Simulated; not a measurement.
**Cu2Ni: relaxing a made-up structure**

Starting from a made-up structure for Cu2Ni, the aim is the relaxed cell, its shortest contacts and, where a second run follows, its electronic structure.

Main program and level: unnamed code; DFT, PBE, plane-wave PAW, files of the set soft_1, scalar-relativistic, ferromagnetic start, cell and ions relaxed at zero pressure; PAW set soft_1, in the first sound run; inputs show where later runs differ.

### 1. The structure

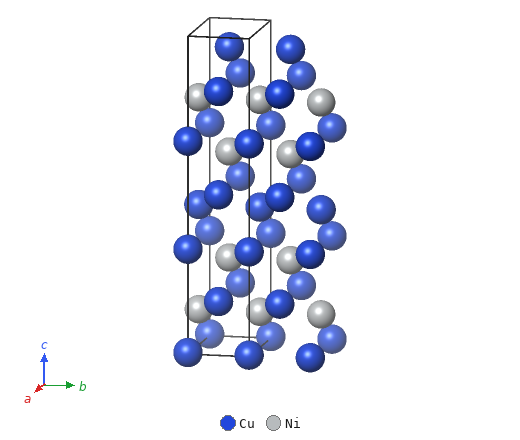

Start, viewed slightly off an axis; copper blue, nickel light grey. 1×2×1 cells are drawn. This picture shows the conventional cell, with its axes. Some periodic images of atoms are drawn too.

Structure file:

```cif
data_structure
_symmetry_space_group_name_H-M 'P 1'
_symmetry_Int_Tables_number 1
_cell_length_a 3.9380
_cell_length_b 6.5381
_cell_length_c 6.5381
_cell_angle_alpha 21.901
_cell_angle_beta 90.000
_cell_angle_gamma 90.000
_cell_volume 62.79
loop_
_atom_site_label
_atom_site_type_symbol
_atom_site_fract_x
_atom_site_fract_y
_atom_site_fract_z
_atom_site_occupancy
Cu1 Cu 0.50000 0.55850 0.55850 1
Cu2 Cu 0.00000 0.33030 0.33030 1
Cu3 Cu 0.00000 0.67000 0.67000 1
Cu4 Cu 0.00000 0.99480 0.99480 1
Ni5 Ni 0.50000 0.22120 0.22120 1
Ni6 Ni 0.50000 0.88770 0.88770 1
```

### 2. Relaxation of the guess

The guess takes its coordinates from another compound and its volume from a rule, so the cell and any free coordinates are relaxed together.

Input file input.yaml:

```yaml
crystal:
  lattice:
    - [3.938, 0.0, 0.0]
    - [0.0, 1.242, 6.419]
    - [0.0, -1.242, 6.419]
  atoms:
    - { symbol: Cu, position: [0.5, 0.5585, 0.5585], spin: 0.6 }
    - { symbol: Cu, position: [0.0, 0.3303, 0.3303], spin: 0.6 }
    - { symbol: Cu, position: [0.0, 0.67, 0.67], spin: 0.6 }
    - { symbol: Cu, position: [0.0, 0.9948, 0.9948], spin: 0.6 }
    - { symbol: Ni, position: [0.5, 0.2212, 0.2212], spin: 1.0 }
    - { symbol: Ni, position: [0.5, 0.8877, 0.8877], spin: 1.0 }
magnetization:
  spin_polarized: true
kpoints:
  mp_grid: { grid: [7, 11, 11] }
scf:
  occupations: { method: fermi_dirac, width: 0.05 }
hamiltonian:
  xc: pbe
  pseudopotentials: { kind: paw, paw: { folder: soft_1 } }
relax:
  f_tol: 0.015
  max_steps: 70
  cell: {}
output:
  forces: true
  stress: true
```

Launch:

```console
$ dft run input.yaml --threads 4 --pin off --max-ram 10240MiB --backend cpu --events-out ev --progress --plain --runs-dir out
```

Numbers of over 12 decimals in the logs are rounded to 6 here.

The log of the run:

```text
basis.fft_grid_basis auto: the FFT boxes are laid along the combinations [[1, 0, 0], [0, 1, -1], [0, 0, 1]] of the cell's own vectors, 3.938, 2.484 and 6.538 Å long. The dense box has 27×18×45 points. Along the cell's own vectors, as sized, it would have 27×45×45, 2.50 times as many. Of the 4 symmetry operations that the crystal satisfies within crystal.symmetry.tolerance (time reversal apart; of a slab, those that k [...]
Engine: dft, x86_64-unknown-linux-gnu
Pseudopotentials: kind: paw
Pseudopotential: Cu, paw, valence charge 19, recommended cutoff 420 eV (normal), soft_1/Cu.paw
Pseudopotential: Ni, paw, valence charge 18, recommended cutoff 420 eV (normal), soft_1/Ni.paw
Functional definition: PBE
  parameter kappa = 0.804
  parameter beta = 0.066725
  exchange = pbe_x(kappa = kappa, mu = beta*pi^2/3)
  correlation = pbe_c(beta = beta)
Crystal: 6 atoms, lattice volume = 62.791 Å³
Basis set: ecut = 420 eV, 1225 PW (Γ), FFT grids on a1, a2−a3, a3, exchange–correlation on 54×36×90 points (8 copies of the dense FFT grid, shifted against one another)
Bands: 70, of which v1, the nominal top of the filled ones, is band 56 counted from 1 (55 counted from 0)
Symmetry: 4 space group operations
Space group: Amm2 (ITA 38), of the structure as read, at distance tolerance 4.0e-5 Å
Magnetic group: BNS 38.187 (UNI 285), of the structure as read, at distance tolerance 4.0e-5 Å
k-points: 144 of 847 (time reversal used)
Non-local potential: Cu, projectors of the file, l = 0: 3, l = 1: 2, l = 2: 3, l = 3: 1
Non-local potential: Ni, projectors of the file, l = 0: 3, l = 1: 2, l = 2: 3, l = 3: 1
PAW form: soft (Blöchl's): semilocal exchange-correlation on the pseudo side does not see the compensation charge
PAW one-centre angular grid: Cu, 590 points (default); XC on 64 Gauss nodes
PAW one-centre angular grid: Ni, 590 points (default); XC on 64 Gauss nodes
Initial density: superposition of atomic densities (chi_scale 0.1, normalization cell)
Starting moments: Σ|m| = 4.4 μB on 6 of 6 sites
Initial wavefunctions: pseudopotential atomic-orbital guess
Functional: x = pbe(κ = 0.804, μ = 0.219515), c = pbe(β = 0.066725)
SCF iter   1: F=—  HF=-38180.732180 eV  |F-HF|=—  |Δ(HF+E_count)|=         —  Δρ=1.75e-1 (↑1.75e-1 ↓1.70e-1)  dr2=5.40e1  dr2_m=7.14e-1  M=1.519 μB ∫|m|=1.693 μB  β_m=0.30  ethr=3.10e-3  ⟨swp⟩=4.6  Hψ=61684  notcnv=0  defer=300
Mixer restart at iter 1: flushing history
preconditioner: auto → Kerker (q_TF=auto, 3.005 Å⁻¹)  [metal: Δε(μ)=0.000 eV  Ē_g=10.571 eV  σ=0.050 eV  W_gap=0.00  n_scr=24 (ndim 8)  ℏωp=37.5 eV  f_vac=0.000  D(μ)=9.09/eV (n_scr^D=130)]
spin=Collinear: Kerker preconditioning applied to the charge; magnetization (m = ρ↑ − ρ↓) channel mixes plain (no charge-response kernel on spin).
SCF iter   2: F=—  HF=-38179.635512 eV  |F-HF|=—  |Δ(HF+E_count)|=    1.10e0  Δρ=3.94e-2 (↑3.94e-2 ↓3.02e-2)  dr2=2.34e0  dr2_m=3.49e-1  M=1.380 μB ∫|m|=1.607 μB  β_m=0.32  ethr=3.10e-3  ⟨swp⟩=3.0  Hψ=43070  notcnv=0  defer=1668
SCF iter   3: F=—  HF=-38179.103753 eV  |F-HF|=—  |Δ(HF+E_count)|=   5.32e-1  Δρ=5.13e-2 (↑4.12e-2 ↓5.13e-2)  dr2=5.88e0  dr2_m=3.55e-1  M=1.069 μB ∫|m|=1.312 μB  β_m=0.42  ethr=2.09e-3  ⟨swp⟩=2.0  Hψ=31106  notcnv=0  defer=1794
SCF iter   4: F=—  HF=-38179.513176 eV  |F-HF|=—  |Δ(HF+E_count)|=   4.09e-1  Δρ=2.21e-2 (↑2.21e-2 ↓2.07e-2)  dr2=9.46e-1  dr2_m=1.67e-1  M=0.636 μB ∫|m|=0.876 μB  β_m=0.47  ethr=2.09e-3  ⟨swp⟩=2.7  Hψ=30590  notcnv=0  defer=1794
SCF iter   5: F=—  HF=-38179.549070 eV  |F-HF|=—  |Δ(HF+E_count)|=   3.59e-2  Δρ=2.60e-2 (↑1.35e-2 ↓2.60e-2)  dr2=9.99e-1  dr2_m=1.20e-1  M=0.528 μB ∫|m|=0.756 μB  β_m=0.62  ethr=8.45e-4  ⟨swp⟩=2.7  Hψ=33923  notcnv=0  defer=1848
SCF iter   6: F=—  HF=-38179.725636 eV  |F-HF|=—  |Δ(HF+E_count)|=   1.77e-1  Δρ=2.45e-2 (↑2.31e-2 ↓2.45e-2)  dr2=7.74e-1  dr2_m=4.30e-2  M=0.379 μB ∫|m|=0.544 μB  β_m=0.49  ethr=8.45e-4  ⟨swp⟩=2.0  Hψ=31066  notcnv=0  defer=1848
SCF iter   7: F=—  HF=-38179.619363 eV  |F-HF|=—  |Δ(HF+E_count)|=         —  Δρ=2.60e-2 (↑2.60e-2 ↓9.05e-3)  dr2=1.63e-1  dr2_m=1.65e-1  M=0.090 μB ∫|m|=0.169 μB  β_m=0.49  ethr=6.92e-4  ⟨swp⟩=2.0  Hψ=33445  notcnv=0  defer=1831
Mixer restart at iter 7: flushing history
SCF iter   8: F=—  HF=-38179.619248 eV  |F-HF|=—  |Δ(HF+E_count)|=   1.15e-4  Δρ=1.40e-2 (↑1.08e-2 ↓1.40e-2)  dr2=3.51e-2  dr2_m=7.08e-2  M=0.053 μB ∫|m|=0.109 μB  β_m=0.66  ethr=1.45e-4  ⟨swp⟩=2.4  Hψ=31361  notcnv=0  defer=1831
SCF iter   9: F=—  HF=-38179.631444 eV  |F-HF|=—  |Δ(HF+E_count)|=   1.22e-2  Δρ=1.22e-2 (↑1.22e-2 ↓5.08e-3)  dr2=9.39e-2  dr2_m=1.84e-2  M=0.032 μB ∫|m|=0.067 μB  β_m=0.72  ethr=3.13e-5  ⟨swp⟩=2.1  Hψ=41570  notcnv=0  defer=1814
SCF iter  10: F=—  HF=-38179.621761 eV  |F-HF|=—  |Δ(HF+E_count)|=   9.68e-3  Δρ=6.01e-3 (↑5.63e-3 ↓6.01e-3)  dr2=5.52e-2  dr2_m=1.65e-4  M=0.004 μB ∫|m|=0.014 μB  β_m=0.67  ethr=3.13e-5  ⟨swp⟩=2.0  Hψ=37780  notcnv=0  defer=1819
SCF iter  11: F=—  HF=-38179.618217 eV  |F-HF|=—  |Δ(HF+E_count)|=   3.54e-3  Δρ=4.83e-3 (↑4.27e-3 ↓4.83e-3)  dr2=3.87e-2  dr2_m=5.70e-5  M=0.002 μB ∫|m|=0.008 μB  β_m=0.53  ethr=3.13e-5  ⟨swp⟩=2.0  Hψ=33790  notcnv=0  defer=1819
SCF iter  12: F=—  HF=-38179.614344 eV  |F-HF|=—  |Δ(HF+E_count)|=   3.87e-3  Δρ=1.62e-3 (↑9.10e-4 ↓1.62e-3)  dr2=3.26e-3  dr2_m=8.76e-5  M=0.003 μB ∫|m|=0.007 μB  β_m=0.56  ethr=3.13e-5  ⟨swp⟩=2.0  Hψ=23766  notcnv=0  defer=1815
SCF iter  13: F=—  HF=-38179.614258 eV  |F-HF|=—  |Δ(HF+E_count)|=   8.58e-5  Δρ=6.66e-4 (↑4.59e-4 ↓6.66e-4)  dr2=1.01e-3  dr2_m=3.68e-5  M=0.001 μB ∫|m|=0.004 μB  β_m=0.54  ethr=2.91e-6  ⟨swp⟩=2.0  Hψ=27713  notcnv=0  defer=1815
SCF iter  14: F=—  HF=-38179.614233 eV  |F-HF|=—  |Δ(HF+E_count)|=   2.49e-5  Δρ=1.35e-4 (↑1.34e-4 ↓1.35e-4)  dr2=4.35e-5  dr2_m=4.06e-6  M=-0.000 μB ∫|m|=0.001 μB  β_m=0.55  ethr=9.01e-7  ⟨swp⟩=2.5  Hψ=28758  notcnv=0  defer=1815
SCF iter  15: F=—  HF=-38179.614234 eV  |F-HF|=—  |Δ(HF+E_count)|=   1.17e-6  Δρ=1.39e-4 (↑1.39e-4 ↓1.18e-4)  dr2=2.94e-5  dr2_m=4.07e-7  M=0.000 μB ∫|m|=0.001 μB  β_m=0.47  ethr=3.88e-8  ⟨swp⟩=2.0  Hψ=30337  notcnv=0  defer=1815
SCF iter  16: F=—  HF=-38179.614231 eV  |F-HF|=—  |Δ(HF+E_count)|=   3.00e-6  Δρ=3.93e-5 (↑3.93e-5 ↓3.69e-5)  dr2=6.55e-6  dr2_m=2.34e-7  M=0.000 μB ∫|m|=0.001 μB  β_m=0.63  ethr=2.63e-8  ⟨swp⟩=2.0  Hψ=26259  notcnv=0  defer=1815
SCF iter  17: F=—  HF=-38179.614231 eV  |F-HF|=—  |Δ(HF+E_count)|=   4.28e-7  Δρ=1.79e-5 (↑1.79e-5 ↓1.53e-5)  dr2=7.19e-7  dr2_m=3.84e-9  M=0.000 μB ∫|m|=0.000 μB  β_m=0.66  ethr=5.85e-9  ⟨swp⟩=2.3  Hψ=28248  notcnv=0  defer=1815
[...]
relax step   4: F+E_penalty+E_count = -38180.06609991 eV  Δ(F+E_penalty+E_count) = -9.285e-3 eV  max|allowed force component| = 2.703e-2 eV/Å  Δτ_max = 0.0168 Å  P = +0.093 GPa  Ω = 69.177 Å³  energy of the carried Pulay correction = -5.375e-3 eV  (15 SCF iters, dr2 threshold 6.00e-7 eV, accepted)
[...]
relax step   5: F+E_penalty+E_count = -38180.06637080 eV  Δ(F+E_penalty+E_count) = -2.709e-4 eV  max|allowed force component| = 2.198e-3 eV/Å  Δτ_max = 0.0042 Å  P = -0.025 GPa  Ω = 69.226 Å³  energy of the carried Pulay correction = -5.414e-3 eV  (12 SCF iters, dr2 threshold 2.48e-7 eV, accepted)
[...]
relax step   6: F+E_penalty+E_count = -38180.06638309 eV  Δ(F+E_penalty+E_count) = -1.228e-5 eV  max|allowed force component| = 2.042e-4 eV/Å  Δτ_max = 0.0002 Å  P = +0.000 GPa  Ω = 69.215 Å³  energy of the carried Pulay correction = -5.406e-3 eV  (12 SCF iters, dr2 threshold 6.95e-9 eV, accepted)
[...]
relax step   7: F+E_penalty+E_count = -38180.07077342 eV  Δ(F+E_penalty+E_count) = -4.390e-3 eV  max|allowed force component| = 4.810e-4 eV/Å  Δτ_max = 0.0000 Å  P = -0.006 GPa  Ω = 69.215 Å³  stress off target by 5.80e-2 GPa  SCF on the basis re-selected at this cell (its energy is not comparable with the rows above)  (15 SCF iters)
[...]
relax step   8: F+E_penalty+E_count = -38180.07078317 eV  Δ(F+E_penalty+E_count) = -9.747e-6 eV  max|allowed force component| = 9.819e-5 eV/Å  Δτ_max = 0.0000 Å  P = +0.001 GPa  Ω = 69.212 Å³  energy of the carried Pulay correction = +2.903e-6 eV  (9 SCF iters, dr2 threshold 8.41e-9 eV, accepted)
iter 1 solved again at ethr=5.24e-9 eV; its pass at ethr=3.10e-3 eV (dr2=5.87e-6 eV) is discarded
SCF iter   1: F=—  HF=-38180.070781 eV  |F-HF|=—  |Δ(HF+E_count)|=         —  Δρ=6.96e-7 (↑5.89e-7 ↓6.96e-7)  dr2=5.51e-10  dr2_m=1.49e-11  M=0.000 μB ∫|m|=0.000 μB  β_m=0.65  ethr=5.24e-9  ⟨swp⟩=3.8  Hψ=125361  notcnv=0
spin=Collinear: Kerker preconditioning applied to the charge; magnetization (m = ρ↑ − ρ↓) channel mixes plain (no charge-response kernel on spin).
SCF iter   2: F=—  HF=-38180.070781 eV  |F-HF|=—  |Δ(HF+E_count)|=   4.09e-9  Δρ=8.89e-7 (↑8.89e-7 ↓7.83e-7)  dr2=1.07e-9  dr2_m=2.11e-11  M=0.000 μB ∫|m|=0.000 μB  β_m=0.30  ethr=1.00e-12  ⟨swp⟩=2.8  Hψ=37556  notcnv=0
SCF iter   3: F=—  HF=-38180.070781 eV  |F-HF|=—  |Δ(HF+E_count)|=  2.26e-10  Δρ=3.55e-7 (↑3.55e-7 ↓2.97e-7)  dr2=1.06e-10  dr2_m=1.83e-11  M=0.000 μB ∫|m|=0.000 μB  β_m=0.47  ethr=1.00e-12  ⟨swp⟩=2.0  Hψ=26857  notcnv=0
SCF iter   4: F=—  HF=-38180.070781 eV  |F-HF|=—  |Δ(HF+E_count)|=  3.64e-11  Δρ=2.47e-7 (↑1.11e-7 ↓2.47e-7)  dr2=4.59e-11  dr2_m=9.28e-12  M=0.000 μB ∫|m|=0.000 μB  β_m=0.49  ethr=1.00e-12  ⟨swp⟩=1.0  Hψ=20160  notcnv=0
SCF iter   5: F=—  HF=-38180.070781 eV  |F-HF|=—  |Δ(HF+E_count)|=  1.46e-11  Δρ=1.54e-7 (↑5.81e-8 ↓1.54e-7)  dr2=3.01e-11  dr2_m=1.80e-12  M=0.000 μB ∫|m|=0.000 μB  β_m=0.62  ethr=1.00e-12  ⟨swp⟩=1.0  Hψ=20160  notcnv=0
SCF iter   6: F=—  HF=-38180.070781 eV  |F-HF|=—  |Δ(HF+E_count)|=  1.46e-11  Δρ=1.21e-7 (↑9.79e-8 ↓1.21e-7)  dr2=1.78e-11  dr2_m=8.66e-13  M=0.000 μB ∫|m|=0.000 μB  β_m=0.72  ethr=1.00e-12  ⟨swp⟩=1.0  Hψ=20160  notcnv=0
SCF iter   7: F=—  HF=-38180.070781 eV  |F-HF|=—  |Δ(HF+E_count)|=  1.46e-11  Δρ=9.23e-8 (↑6.02e-8 ↓9.23e-8)  dr2=1.60e-11  dr2_m=4.08e-13  M=0.000 μB ∫|m|=0.000 μB  β_m=0.63  ethr=1.00e-12  ⟨swp⟩=1.0  Hψ=20160  notcnv=0
SCF iter   8: F=-38180.070781 eV  HF=-38180.070781 eV  |F-HF|=1.46e-11  |Δ(HF+E_count)|=  1.46e-11  Δρ=5.93e-8 (↑5.85e-8 ↓5.93e-8)  dr2=7.30e-12  dr2_m=4.77e-16  M=-0.000 μB ∫|m|=0.000 μB  ethr=1.00e-12  ⟨swp⟩=2.0  Hψ=57585  notcnv=0
the starting moments were not kept: the SCF closed with an absolute magnetisation of 6.8e-8 μB, where they sum to 4.4 μB in size (6 sites). That is at most 0.1 of that sum. Measured as dr2_m measures the in/out step, that magnetisation stands 4.9e-15 eV from none, at or under the dr2_threshold of 6.0e-11 eV: it is no larger than a step whose dr2_m would equal this threshold.
SCF 9 converged in 8 iterations: F = -38180.070781 eV  dr2 = 7.30e-12
relax step   9: F+E_penalty+E_count = -38180.07078101 eV  Δ(F+E_penalty+E_count) = +2.158e-6 eV  max|allowed force component| = 9.555e-5 eV/Å  Δτ_max = 0.0000 Å  P = +0.001 GPa  Ω = 69.212 Å³  stress off target by 3.36e-3 GPa  SCF on the basis re-selected at this cell (its energy is not comparable with the rows above)  (8 SCF iters)
basis re-selected at this cell: Δ(F+E_penalty+E_count) = +2.158e-6 eV, ΔP = -0.000 GPa vs the last step (what re-selecting the basis moved, of the pressure what is left beyond the Pulay correction that the steps carried, after the strain that the cell walked since its last selection, with what the two solves' SCF thresholds leave and, on support functions, any second-order correction that the steps lacked; it is no m [...]
SCF converged after 8 iterations
Magnetization: -0.0000 μB (56.0000 up, 56.0000 down)
Absolute magnetization: 0.0000 μB (∫|ρ↑−ρ↓|, with the PAW one-centre terms)
Spin contamination: 0.0000 ħ² per cell (⟨S²⟩ above its minimum at these occupations)
Per-site moments (μB) at R_I (Å): [(-1.066372456011682e-10, 1.043814), (1.1769372379628903e-9, 1.034931), (1.427146185539013e-9, 1.038578), (1.3760402609902428e-9, 1.034931), (-2.8405095222744647e-8, 1.023205), (-2.802647716552766e-8, 1.023205)]
Free energy (F): -38180.070781 eV
Harris-Foulkes:  -38180.070781 eV  (|F-HF|=1.46e-11)
Internal energy: -38180.043980 eV  (E = F + TS)
E sigma→0 (E₀):  -38180.057380 eV
Entropy (-TS):   -0.026801 eV (-4.467 meV/atom)
Fermi energy:    16.612161 eV
--- Per-component energies (eV) ---
  E_band       = -2047.294289
  E_kinetic    = 1727.163686
  E_local      = -23534.679083  (includes V_loc(G=0)·N_el)
  E_nonlocal   = 3323.749844
  E_hartree    = 10624.217179
  E_xc         = -501.476264
  E_vxc        = -647.280930  (∫ρ·V_xc dr)
  E_paw        = -10574.023600  (= ΣΔE_a)
  E_vpaw       = -4164.687722  (= ΣTr[D̂ρ^β])
  E_aug_tail   = 0.005481  (compensation charges beyond the density's cutoff)
  E_ewald      = -19245.001223
  E_smearing   = -0.026801  (= −TS)
  E_closure    = 0.000000  (closes the sum)
  Σ components = -38180.070781   (vs F -38180.070781, Δ=0.00e0)
--- Forces (eV/Å), atoms counted from 1 ---
  atom   1  Cu     0.00000000    -0.00000000    -0.00000921
  atom   2  Cu    -0.00000000     0.00000000     0.00007585
  atom   3  Cu     0.00000000     0.00000000    -0.00006543
  atom   4  Cu    -0.00000000     0.00000000    -0.00009557
  atom   5  Ni    -0.00000000     0.00000000     0.00004731
  atom   6  Ni     0.00000000    -0.00000000     0.00004696
  max |Σ_I F_I| component: 9.83e-8 eV/Å
--- Stress (GPa, compression-positive) ---
        0.003360      -0.000000       0.000000
       -0.000000       0.000250      -0.000000
        0.000000      -0.000000      -0.000442
  P = ⅓ Tr σ = 0.0011 GPa (0.011 kbar)
--- Relaxed structure (7 steps of the walk, 7 accepted, 2 SCFs on fresh bases) ---
  F+E_penalty+E_count = -38180.07078101 eV   max|allowed force component| = 9.555e-5 eV/Å   (the final SCF, on the basis selected at the relaxed cell)
  cell:  # Å, volume = 69.2121 Å³
    - [4.171321, -1.704038931348524e-17, 0]
    - [-5.374343201459798e-18, 1.265229, 6.557060]
    - [5.374343201459787e-18, -1.265229, 6.557060]
  atoms:
    - { symbol: Cu, position: [0.5, 0.554980, 0.554980] }
    - { symbol: Cu, position: [0, 0.333118, 0.333118] }
    - { symbol: Cu, position: [0, 0.667131, 0.667131] }
    - { symbol: Cu, position: [0, 0.998324, 0.998324] }
    - { symbol: Ni, position: [0.5, 0.223128, 0.223128] }
    - { symbol: Ni, position: [0.5, 0.885820, 0.885820] }
```

Run time: 5.5 min. Hardware: 4 threads of Intel Xeon Platinum 8375C at 2.90GHz (Ice Lake), shared host; peak memory 1.2 GiB.

Relaxation path:

```csv
step,energy less that of the first step (eV),largest force component (eV/Å),pressure (GPa),volume (Å³)
1,0.0000,0.6361,20.51,62.79
2,-0.2993,0.4200,10.33,65.54
3,-0.4426,0.1370,1.49,68.61
4,-0.4519,0.0270,0.09,69.18
5,-0.4521,0.0022,-0.03,69.23
6,-0.4522,0.0002,0.00,69.22
7*,-0.4565,0.0005,-0.01,69.22
8,-0.4566,0.0001,0.00,69.21
9*,-0.4566,0.0001,0.00,69.21
```

Relaxation steps marked * repeat the geometry before them on a plane-wave basis chosen anew for their cell, so energy and pressure can jump there.

The run keeps the 4 symmetry operations that it works with, so distortions that break them were not tested.

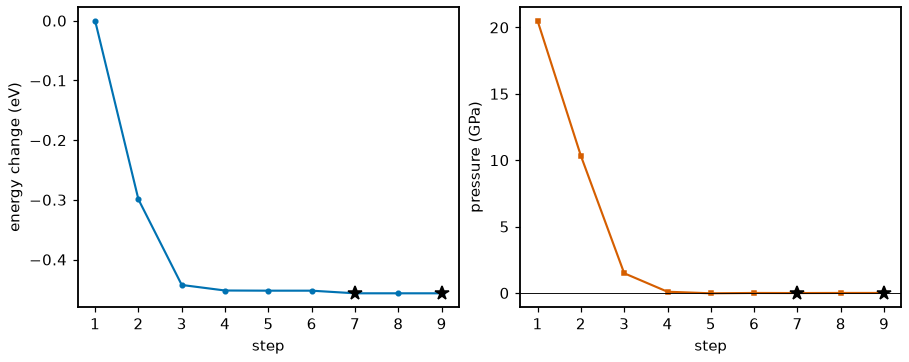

Energy and pressure along the relaxation. Stars mark steps on a basis chosen anew.

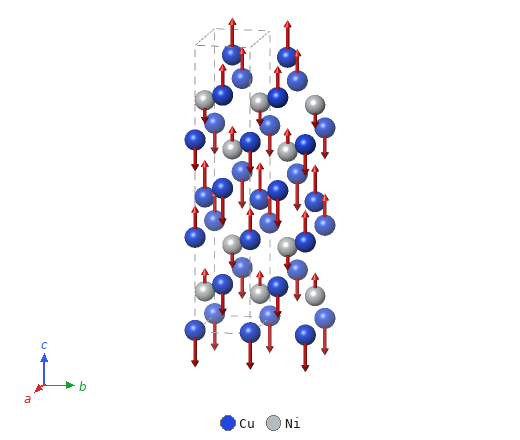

Displacements in the relaxation, exaggerated, measured against the changing cell; the longest in the cell stands for 0.05 Å. 1×2×1 conventional cells are drawn. Some periodic images of atoms are drawn too.

```
conventional cell, symmetrised  before   after   change
                         a (Å)   3.938   4.171   +5.9 %
                         b (Å)   2.484   2.530   +1.9 %
                         c (Å)  12.838  13.114   +2.2 %
              volume (Å³/atom)   10.47   11.54  +10.2 %
```

The atoms that moved most (Å, as changes of fractional coordinates times the final cell):

| atom | dx | dy | dz | length |
| --- | --- | --- | --- | --- |
| Cu4 | 0.000 | 0.000 | 0.046 | 0.046 |
| Cu1 | 0.000 | 0.000 | -0.046 | 0.046 |
| Cu3 | 0.000 | 0.000 | -0.038 | 0.038 |
| Cu2 | 0.000 | 0.000 | 0.037 | 0.037 |
| Ni5 | 0.000 | 0.000 | 0.025 | 0.025 |
| Ni6 | 0.000 | 0.000 | -0.025 | 0.025 |

Final coordinates:

```xyz
6
Lattice="4.1713 0.0000 0.0000 0.0000 1.2652 6.5571 0.0000 -1.2652 6.5571" Properties=species:S:1:pos:R:3 pbc="T T T"
Cu    2.0857    0.0000    7.2781
Cu    0.0000    0.0000    4.3685
Cu    0.0000    0.0000    8.7488
Cu    0.0000    0.0000   13.0921
Ni    2.0857    0.0000    2.9261
Ni    2.0857    0.0000   11.6167
```

Numbers from this step:

| Quantity | Value |
| --- | --- |
| free energy | -38180.0708 eV |
| energy at zero smearing | -38180.0574 eV |
| smearing term TS | 0.02680 eV |
| Fermi energy | 16.61 eV |
| electrons | 112 |
| symmetry operations | 4 |
| pressure | 0.001056 GPa |

The shortest distance of each pair, which need not be the same contact before and after:

```csv
pair,guess (Å),relaxed (Å)
Ni–Ni,2.472,2.480
Cu–Cu,2.404,2.509
Cu–Ni,2.402,2.535
```

The relaxation ends with a largest force component of 9.6e-5 eV/Å and a pressure of 0.00 GPa. No moment survives the cycle: this start ends non-magnetic.

(Continued in part 2 of 2.)

[Logs are printed without paths, hosts, clocks, repeated set-up lines and the standing remarks that a program may print on its own settings, such as how far it seeks lower states.]

[Hosts, paths, dates, database ids (printed as entryN), source tags and the programs' standing remarks are cut or masked in the printed files.]
